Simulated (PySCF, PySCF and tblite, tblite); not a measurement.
**C₄H₉NOS: a path driven as rotation about a bond, and NMR exchange**

How fast is rotation about a bond in C₄H₉NOS (`COCCC(N)=S`), and when do the exchanging lines merge?

Programs: PySCF 2.14.0 with density-fitted response routines of our own, and tblite 0.8.0. All values are computed, except where a source is named. Atoms count from 0 throughout.

## Step 1: The starting structure

16 atoms, charge 0, multiplicity 1; geometry from: force field or distance geometry start.

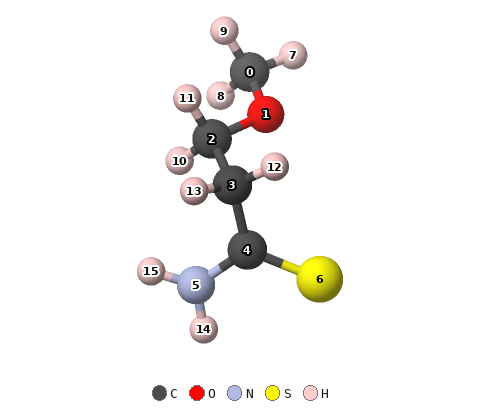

The starting geometry (carbon dark grey, oxygen red, nitrogen light blue, sulfur yellow, hydrogen pink), atoms numbered.

## Step 2: GFN2-xTB relaxation, start minimum

What the job is given:

```
{"job": {"xc": "GFN2-xTB", "basis": "xTB", "kind": "relax"}, "charge": 0, "multiplicity": 1}
C     -2.489600     0.383000     0.423000
O     -1.275400    -0.322000     0.479100
C     -0.534900    -0.253500    -0.733300
C      0.768500    -1.004600    -0.601000
C      1.818100    -0.188700     0.125500
N      2.363900     0.843000    -0.590300
S      2.327100    -0.482500     1.672700
H     -3.001400     0.287700     1.390000
H     -2.309600     1.445100     0.238700
H     -3.145100    -0.029900    -0.354200
H     -0.376900     0.798300    -1.002300
H     -1.148300    -0.720800    -1.523800
H      0.604900    -1.961400    -0.060900
H      1.161700    -1.239700    -1.596000
H      3.085600     1.413700    -0.144000
H      2.143900     1.041200    -1.542500
```

The run is started by

```bash
> OMP_NUM_THREADS=1 python ens_run.py task.json out
```

One launch serves the whole session.

Output:

```text
step      E/eV     max force
  0    -635.70020    1.281
  1    -635.74789    0.565
  2    -635.75828    0.233
  3    -635.76404    0.189
  4    -635.76826    0.195
  5    -635.77151    0.132
  6    -635.77342    0.097
  7    -635.77455    0.098
  8    -635.77538    0.079
  9    -635.77602    0.064
 10    -635.77654    0.067
 11    -635.77710    0.067
 12    -635.77780    0.077
 13    -635.77857    0.070
 14    -635.77923    0.067
 15    -635.77978    0.061
 16    -635.78030    0.059
 17    -635.78077    0.050
 18    -635.78112    0.039
 19    -635.78136    0.036
 20    -635.78159    0.039
 21    -635.78184    0.040
 22    -635.78208    0.039
 23    -635.78226    0.029
 24    -635.78242    0.028
 25    -635.78257    0.031
 26    -635.78271    0.031
 27    -635.78283    0.028
 28    -635.78293    0.024
 29    -635.78304    0.027
 30    -635.78317    0.035
 31    -635.78333    0.032
 32    -635.78351    0.035
 33    -635.78373    0.037
 34    -635.78402    0.048
 35    -635.78440    0.060
 36    -635.78488    0.062
 37    -635.78538    0.066
 38    -635.78590    0.060
 39    -635.78651    0.072
 40    -635.78726    0.093
 41    -635.78807    0.075
 42    -635.78876    0.074
 43    -635.78931    0.067
 44    -635.78987    0.067
 45    -635.79047    0.097
 46    -635.79089    0.127
 47    -635.79154    0.058
 48    -635.79204    0.045
 49    -635.79250    0.051
 50    -635.79307    0.062
 51    -635.79359    0.072
 52    -635.79402    0.064
 53    -635.79439    0.056
 54    -635.79488    0.051
 55    -635.79557    0.068
 56    -635.79615    0.074
 57    -635.79634    0.061
 58    -635.79671    0.038
 59    -635.79690    0.034
 60    -635.79716    0.045
 61    -635.79736    0.042
 62    -635.79758    0.038
 63    -635.79777    0.036
 64    -635.79800    0.033
 65    -635.79820    0.039
 66    -635.79837    0.038
 67    -635.79853    0.030
 68    -635.79870    0.033
 69    -635.79888    0.035
 70    -635.79905    0.026
 71    -635.79917    0.024
 72    -635.79927    0.020
 73    -635.79935    0.021
 74    -635.79944    0.026
 75    -635.79953    0.024
 76    -635.79967    0.028
 77    -635.79990    0.032
 78    -635.80022    0.037
 79    -635.80045    0.033
 80    -635.80062    0.032
 81    -635.80077    0.032
 82    -635.80096    0.035
 83    -635.80114    0.037
 84    -635.80130    0.033
 85    -635.80142    0.028
 86    -635.80156    0.024
 87    -635.80171    0.028
 88    -635.80185    0.034
 89    -635.80199    0.035
 90    -635.80217    0.044
 91    -635.80242    0.048
 92    -635.80277    0.045
 93    -635.80311    0.072
 94    -635.80331    0.074
 95    -635.80382    0.050
 96    -635.80417    0.042
 97    -635.80455    0.058
 98    -635.80496    0.052
 99    -635.80531    0.098
100    -635.80578    0.052
101    -635.80625    0.063
102    -635.80698    0.149
103    -635.80781    0.088
104    -635.80891    0.074
105    -635.80693    0.473
106    -635.81094    0.097
107    -635.81227    0.083
108    -635.81379    0.215
109    -635.81512    0.233
110    -635.81892    0.177
111    -635.82053    0.228
112    -635.82169    0.103
113    -635.82272    0.209
114    -635.82450    0.151
115    -635.82689    0.175
116    -635.83029    0.325
117    -635.83356    0.124
118    -635.83464    0.493
119    -635.84187    0.187
120    -635.84778    0.198
121    -635.85119    0.631
122    -635.85927    0.232
123    -635.86575    0.171
124    -635.87630    0.571
125    -635.88742    0.279
126    -635.89716    0.282
127    -635.90534    0.256
128    -635.91383    0.362
129    -635.91926    0.377
130    -635.91599    0.352
131    -635.92757    0.244
132    -635.93109    0.224
133    -635.93642    0.236
134    -635.94348    0.182
135    -635.94805    0.224
136    -635.95304    0.121
137    -635.94699    0.742
138    -635.95809    0.126
139    -635.96052    0.121
140    -635.96452    0.360
141    -635.96712    0.120
142    -635.96846    0.146
143    -635.97390    0.267
144    -635.97692    0.149
145    -635.98019    0.147
146    -635.98331    0.113
147    -635.98615    0.094
148    -635.98893    0.099
149    -635.99145    0.146
150    -635.99254    0.109
151    -635.99413    0.172
152    -635.99520    0.118
153    -635.99651    0.064
154    -635.99730    0.059
155    -635.99808    0.049
156    -635.99858    0.048
157    -635.99905    0.041
158    -635.99947    0.048
159    -635.99985    0.051
160    -636.00019    0.065
161    -636.00054    0.048
162    -636.00106    0.040
163    -636.00144    0.052
164    -636.00186    0.050
165    -636.00210    0.049
166    -636.00230    0.044
167    -636.00257    0.043
168    -636.00287    0.043
169    -636.00308    0.040
170    -636.00320    0.034
171    -636.00331    0.034
172    -636.00345    0.033
173    -636.00355    0.029
174    -636.00364    0.018
175    -636.00372    0.021
176    -636.00380    0.021
177    -636.00387    0.019
178    -636.00392    0.015
179    -636.00396    0.015
180    -636.00400    0.016
181    -636.00404    0.015
182    -636.00407    0.012
183    -636.00410    0.012
184    -636.00413    0.012
185    -636.00417    0.014
186    -636.00422    0.014
187    -636.00426    0.015
188    -636.00429    0.013
189    -636.00433    0.012
190    -636.00438    0.013
191    -636.00442    0.018
192    -636.00447    0.020
193    -636.00453    0.016
194    -636.00459    0.016
195    -636.00466    0.020
196    -636.00474    0.025
197    -636.00482    0.026
198    -636.00491    0.021
199    -636.00498    0.022
200    -636.00505    0.018
201    -636.00510    0.015
202    -636.00512    0.011
203    -636.00513    0.006
204    -636.00514    0.006
205    -636.00514    0.004
206    -636.00514    0.004
207    -636.00515    0.004
208    -636.00515    0.004
209    -636.00515    0.004
210    -636.00515    0.005
211    -636.00516    0.004
212    -636.00516    0.005
213    -636.00517    0.006
214    -636.00517    0.004
215    -636.00517    0.004
216    -636.00517    0.004
217    -636.00517    0.004
218    -636.00518    0.004
219    -636.00518    0.004
220    -636.00518    0.004
221    -636.00518    0.003
```

Gain 0.305 eV; displacement 1.27 Å root mean square.

## Step 3: Relaxed scan, rotation

What the job is given:

```
{"job": {"xc": "GFN2-xTB", "basis": "xTB", "coordinate": [["t", [3, 4, 5, 14], 0.25], ["t", [3, 4, 5, 15], 0.25], ["t", [6, 4, 5, 14], 0.25], ["t", [6, 4, 5, 15], 0.25]], "kind": "drive"}, "charge": 0, "multiplicity": 1}
C     -2.201364     0.860488    -0.012080
O     -0.989518     0.209500     0.274516
C     -0.503918    -0.560414    -0.808043
C      0.815623    -1.223831    -0.410320
C      1.939283    -0.231889    -0.294854
N      1.740202     0.775147     0.562415
S      3.329887    -0.389419    -1.147257
H     -2.481371     1.409900     0.884455
H     -2.087665     1.557888    -0.850883
H     -2.988664     0.138919    -0.258585
H     -0.354870     0.082463    -1.688993
H     -1.239924    -1.334460    -1.071304
H      0.675410    -1.716101     0.555692
H      1.080539    -1.974358    -1.153839
H      2.436373     1.498929     0.636224
H      0.822378     0.906181     0.963757
```

Output:

```text
point  coordinate     E/eV
  0     11.600     -635.95551
  1     25.900     -635.81674
  2     40.600     -635.61511
  3     55.800     -635.39975
  4     71.400     -635.22523
  5     87.300     -635.14196
  6    103.300     -635.22127
  7    119.100     -635.36466
  8    134.500     -635.57231
  9    149.200     -635.81699
 10    163.400     -635.95445
 11    177.500     -636.00032
```

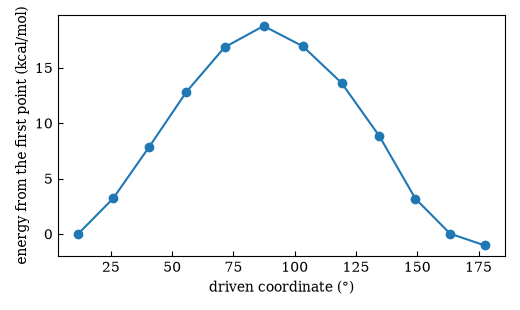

Energy along the scan.

## Step 4: Nudged elastic band, leg 1

Changed since step 3:

```diff
@@ -1,2 +1,2 @@
-{"job": {"xc": "GFN2-xTB", "basis": "xTB", "coordinate": [["t", [3, 4, 5, 14], 0.25], ["t", [3, 4, 5, 15], 0.25], ["t", [6, 4, 5, 14], 0.25], ["t", [6, 4, 5, 15], 0.25]], "kind": "drive"}, "charge": 0, "multiplicity": 1}
+{"job": {"xc": "GFN2-xTB", "basis": "xTB", "kind": "neb"}, "charge": 0, "multiplicity": 1}
 C     -2.201364     0.860488    -0.012080
```

Output:

```text
image   E - E0 / eV
  0       0.0000
  1       0.3693
  2       0.8503
  3       0.5585
  4       0.1192
  5       0.0059
  6       0.0000
```

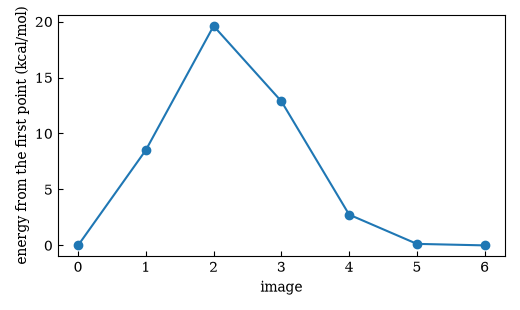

Energy along the band.

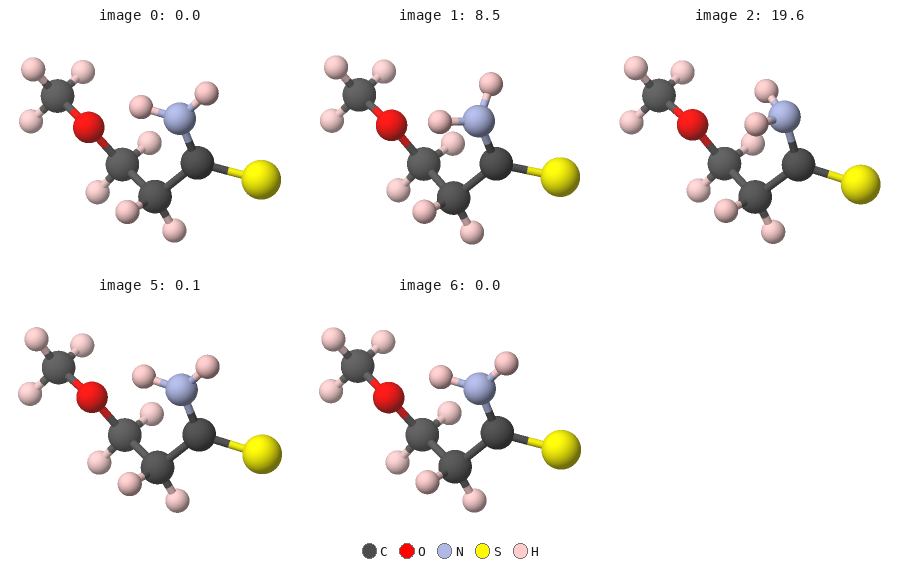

Images along the band, with energies in kcal/mol.

## Step 5: Saddle search, leg 1

What the job is given:

```
{"job": {"xc": "GFN2-xTB", "basis": "xTB", "kind": "saddle"}, "charge": 0, "multiplicity": 1}
C     -2.160443     0.918869     0.191024
O     -0.918815     0.316362     0.450623
C     -0.458099    -0.496351    -0.607670
C      0.824389    -1.212063    -0.172083
C      1.987701    -0.264593    -0.041887
N      1.873490     0.842665     0.814354
S      3.356533    -0.505459    -0.875496
H     -2.420870     1.488163     1.080944
H     -2.104102     1.591901    -0.673090
H     -2.932842     0.164574     0.000173
H     -0.268587     0.115953    -1.503929
H     -1.221905    -1.245620    -0.863617
H      0.632344    -1.679369     0.798975
H      1.069121    -1.988088    -0.896818
H      1.077928     1.415126     0.535960
H      1.664156     0.537928     1.762538
```

Output:

```text
step      E/eV     max force
  0    -635.15488   0.0217
  1    -635.16042   0.0973
  2    -635.15719   0.0305
  3    -635.15954   0.0336
  4    -635.16160   0.0481
  5    -635.16357   0.0479
  6    -635.16652   0.0428
  7    -635.17007   0.1067
  8    -635.16809   0.0253
  9    -635.17012   0.0388
 10    -635.17199   0.0457
 11    -635.17375   0.0309
 12    -635.17589   0.0639
 13    -635.17468   0.0180
 14    -635.17587   0.0249
 15    -635.17695   0.0279
 16    -635.17793   0.0194
 17    -635.17907   0.0385
 18    -635.17999   0.0450
 19    -635.18066   0.0454
 20    -635.18104   0.0460
 21    -635.18119   0.0099
 22    -635.18120   0.0028
lowest wavenumbers (cm-1): -461.0 41.5 86.4 123.1 187.0 232.7
```

Point group C1; 1 imaginary mode, 461i cm⁻¹, carried by H15, H14. Steps downhill from it reached both ends.

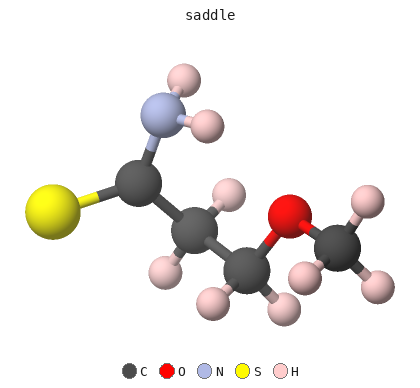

The saddle point.

## Step 6: Saddle search, other pyramid

What the job is given:

```
{"job": {"xc": "GFN2-xTB", "basis": "xTB", "kind": "saddle"}, "charge": 0, "multiplicity": 1}
C     -2.107702     0.994795     0.049376
O     -0.919790     0.333512     0.404051
C     -0.492120    -0.596267    -0.567246
C      0.836089    -1.218712    -0.118340
C      1.901003    -0.155077    -0.081335
N      1.890862     0.761466     0.982508
S      2.986160    -0.011725    -1.275845
H     -2.339873     1.677135     0.864421
H     -1.981801     1.561762    -0.880698
H     -2.931991     0.283657    -0.079123
H     -0.358093    -0.095035    -1.538129
H     -1.247468    -1.387347    -0.688787
H      0.695451    -1.650094     0.876154
H      1.112113    -2.001013    -0.824392
H      2.794712     0.722442     1.455687
H      1.801698     1.713506     0.633503
```

Output:

```text
step      E/eV     max force
  0    -635.07819   0.6344
  1    -635.11642   0.1762
  2    -635.12641   0.1679
  3    -635.13071   0.3310
  4    -635.13022   0.0450
  5    -635.13271   0.1170
  6    -635.13109   0.0279
  7    -635.13239   0.0259
  8    -635.13439   0.0446
  9    -635.13655   0.0467
 10    -635.13859   0.0465
 11    -635.14063   0.0301
 12    -635.14376   0.0589
 13    -635.14182   0.0169
 14    -635.14364   0.0234
 15    -635.14517   0.0296
 16    -635.14648   0.0201
 17    -635.14830   0.0402
 18    -635.14982   0.0534
 19    -635.15119   0.0544
 20    -635.15254   0.0320
 21    -635.15410   0.0458
 22    -635.15524   0.0727
 23    -635.15621   0.0492
 24    -635.15614   0.2119
 25    -635.15669   0.0532
 26    -635.15703   0.0098
 27    -635.15737   0.0394
 28    -635.15718   0.0030
lowest wavenumbers (cm-1): -532.6 22.3 58.9 85.0 186.6 236.9
```

Point group C1; 1 imaginary mode, 533i cm⁻¹, carried by H14, H15. Steps downhill from it reached both ends.

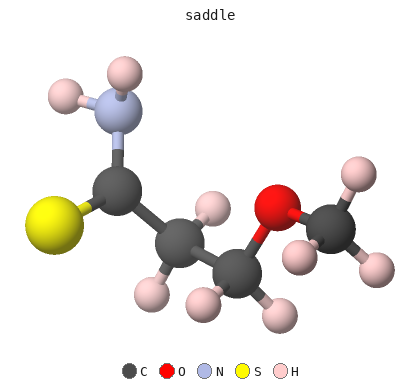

The saddle point.

## Step 7: Shieldings, start: revPBE/pcSseg-1

What the job is given:

```
{"job": {"kind": "nmr", "xc": "revPBE", "basis": "pcSseg-1", "pop": false}, "charge": 0, "multiplicity": 1}
C     -2.201364     0.860488    -0.012080
O     -0.989518     0.209500     0.274516
C     -0.503918    -0.560414    -0.808043
C      0.815623    -1.223831    -0.410320
C      1.939283    -0.231889    -0.294854
N      1.740202     0.775147     0.562415
S      3.329887    -0.389419    -1.147257
H     -2.481371     1.409900     0.884455
H     -2.087665     1.557888    -0.850883
H     -2.988664     0.138919    -0.258585
H     -0.354870     0.082463    -1.688993
H     -1.239924    -1.334460    -1.071304
H      0.675410    -1.716101     0.555692
H      1.080539    -1.974358    -1.153839
H      2.436373     1.498929     0.636224
H      0.822378     0.906181     0.963757
```

Output:

```text
coarse grid: 13696 points
cycle   1  E = -685.6258891596  dE =  7.334e-01  |g| = 6.679e-01  |ddm| = 3.591e+00
cycle   2  E = -685.3747531930  dE =  2.511e-01  |g| = 1.246e+00  |ddm| = 2.127e+00
cycle   3  E = -685.7067999285  dE = -3.320e-01  |g| = 3.080e-01  |ddm| = 1.607e+00
cycle   4  E = -685.7276742684  dE = -2.087e-02  |g| = 1.141e-01  |ddm| = 4.288e-01
cycle   5  E = -685.7307007966  dE = -3.027e-03  |g| = 5.347e-02  |ddm| = 1.946e-01
cycle   6  E = -685.7314551609  dE = -7.544e-04  |g| = 6.191e-03  |ddm| = 6.304e-02
cycle   7  E = -685.7314615957  dE = -6.435e-06  |g| = 2.674e-03  |ddm| = 6.604e-03
final grid: 127128 points
cycle   8  E = -685.7964444721  dE =  2.248e-05  |g| = 2.590e-02  |ddm| = 4.274e-02
cycle   9  E = -685.7956713702  dE =  7.731e-04  |g| = 6.022e-02  |ddm| = 7.893e-02
cycle  10  E = -685.7965495572  dE = -8.782e-04  |g| = 1.236e-02  |ddm| = 7.231e-02
cycle  11  E = -685.7965937134  dE = -4.416e-05  |g| = 1.572e-03  |ddm| = 1.404e-02
cycle  12  E = -685.7965941875  dE = -4.741e-07  |g| = 3.842e-04  |ddm| = 1.612e-03
cycle  13  E = -685.7965942338  dE = -4.631e-08  |g| = 9.684e-05  |ddm| = 7.357e-04
cycle  14  E = -685.7965942365  dE = -2.756e-09  |g| = 3.822e-05  |ddm| = 1.576e-04
cycle  15  E = -685.7965942369  dE = -3.226e-10  |g| = 1.210e-05  |ddm| = 3.916e-05
converged SCF energy = -685.7965942369

GIAO shielding tensors (ppm)
atom      isotropic    diamagn.    paramagn.     s11        s22        s33       span
  0 C      120.237     242.968    -122.730     87.908     92.297    180.507     92.599
  1 O      294.565     399.667    -105.102    260.499    299.928    323.267     62.768
  2 C      104.539     246.703    -142.163     73.206     87.873    152.538     79.333
  3 C      133.648     248.003    -114.355    110.193    135.822    154.929     44.737
  4 C      -18.031     253.107    -271.139   -164.535    -13.407    123.847    288.382
  5 N      110.756     322.005    -211.249     -1.343    140.475    193.138    194.481
  6 S      138.157    1055.768    -917.611   -222.082    144.138    492.414    714.495
  7 H       27.803      29.063      -1.259     24.020     25.266     34.125     10.105
  8 H       28.276      29.210      -0.934     24.451     26.232     34.144      9.693
  9 H       28.292      28.371      -0.080     24.576     25.977     34.322      9.746
 10 H       28.178      31.570      -3.392     24.708     28.070     31.756      7.048
 11 H       28.104      30.738      -2.634     24.022     27.949     32.340      8.318
 12 H       28.704      30.537      -1.833     26.401     27.662     32.047      5.646
 13 H       28.976      30.124      -1.148     24.097     30.188     32.644      8.547
 14 H       25.362      31.670      -6.308     21.997     22.810     31.279      9.282
 15 H       24.320      34.556     -10.236     16.418     26.531     30.012     13.594
```

Run time: 26 s. Hardware: 1 thread of Arm Neoverse V2, shared host; peak memory 0.64 GiB.

This run: HOMO -4.57 eV, LUMO -1.42 eV; dipole 5.06 D.

## Step 8: Shieldings, saddle of leg 1: revPBE/pcSseg-1

What the job is given:

```
{"job": {"kind": "nmr", "xc": "revPBE", "basis": "pcSseg-1", "pop": false}, "charge": 0, "multiplicity": 1}
C     -2.107702     0.994795     0.049376
O     -0.919790     0.333512     0.404051
C     -0.492120    -0.596267    -0.567246
C      0.836089    -1.218712    -0.118340
C      1.901003    -0.155077    -0.081335
N      1.890862     0.761466     0.982508
S      2.986160    -0.011725    -1.275845
H     -2.339873     1.677135     0.864421
H     -1.981801     1.561762    -0.880698
H     -2.931991     0.283657    -0.079123
H     -0.358093    -0.095035    -1.538129
H     -1.247468    -1.387347    -0.688787
H      0.695451    -1.650094     0.876154
H      1.112113    -2.001013    -0.824392
H      0.982298     1.226669     1.003999
H      1.974861     0.276273     1.873388
```

Output:

```text
coarse grid: 13696 points
cycle   1  E = -685.5795289983  dE =  7.158e-01  |g| = 7.154e-01  |ddm| = 3.587e+00
cycle   2  E = -685.3325172278  dE =  2.470e-01  |g| = 1.305e+00  |ddm| = 2.027e+00
cycle   3  E = -685.6742662603  dE = -3.417e-01  |g| = 2.608e-01  |ddm| = 1.480e+00
cycle   4  E = -685.6868286379  dE = -1.256e-02  |g| = 1.279e-01  |ddm| = 3.664e-01
cycle   5  E = -685.6906377082  dE = -3.809e-03  |g| = 6.008e-02  |ddm| = 1.889e-01
cycle   6  E = -685.6915433592  dE = -9.057e-04  |g| = 9.575e-03  |ddm| = 5.968e-02
cycle   7  E = -685.6915585586  dE = -1.520e-05  |g| = 3.894e-03  |ddm| = 1.010e-02
cycle   8  E = -685.6915618892  dE = -3.331e-06  |g| = 6.541e-04  |ddm| = 4.425e-03
final grid: 127128 points
cycle   9  E = -685.7570757614  dE = -4.185e-06  |g| = 2.335e-02  |ddm| = 4.436e-02
cycle  10  E = -685.7563955987  dE =  6.802e-04  |g| = 5.617e-02  |ddm| = 6.644e-02
cycle  11  E = -685.7571513927  dE = -7.558e-04  |g| = 1.272e-02  |ddm| = 6.112e-02
cycle  12  E = -685.7571960373  dE = -4.464e-05  |g| = 1.460e-03  |ddm| = 1.245e-02
cycle  13  E = -685.7571964499  dE = -4.126e-07  |g| = 3.554e-04  |ddm| = 1.548e-03
cycle  14  E = -685.7571964866  dE = -3.676e-08  |g| = 9.011e-05  |ddm| = 6.179e-04
cycle  15  E = -685.7571964891  dE = -2.477e-09  |g| = 3.300e-05  |ddm| = 1.609e-04
cycle  16  E = -685.7571964893  dE = -2.442e-10  |g| = 6.805e-06  |ddm| = 3.361e-05
converged SCF energy = -685.7571964893

GIAO shielding tensors (ppm)
atom      isotropic    diamagn.    paramagn.     s11        s22        s33       span
  0 C      120.052     243.187    -123.134     87.525     92.538    180.094     92.569
  1 O      290.728     398.999    -108.272    258.587    292.464    321.133     62.546
  2 C      100.580     246.795    -146.215     71.881     85.609    144.250     72.369
  3 C      119.201     249.100    -129.899     99.841    107.608    150.154     50.313
  4 C      -74.110     255.457    -329.567   -257.627    -66.635    101.931    359.557
  5 N      149.800     318.300    -168.500     91.542    170.488    187.371     95.828
  6 S     -491.767    1056.010   -1547.777  -1572.840   -423.493    521.034   2093.874
  7 H       27.727      28.927      -1.199     23.929     25.418     33.835      9.906
  8 H       28.291      29.254      -0.963     24.500     26.187     34.186      9.686
  9 H       28.308      28.486      -0.179     24.640     26.012     34.271      9.631
 10 H       28.119      31.724      -3.605     24.542     27.469     32.345      7.803
 11 H       27.762      30.906      -3.144     24.214     27.214     31.858      7.644
 12 H       28.618      31.399      -2.781     27.235     27.425     31.193      3.958
 13 H       28.056      30.605      -2.549     24.439     28.769     30.961      6.522
 14 H       28.269      33.367      -5.098     22.849     27.070     34.887     12.038
 15 H       29.141      31.732      -2.590     25.839     26.572     35.013      9.174
```

Wall time 27 s (1 thread of Arm Neoverse V2, shared host); peak memory 0.67 GiB.

This run: HOMO -4.85 eV, LUMO -2.69 eV; dipole 4.36 D.

(Part 1 of 2 ends here.)
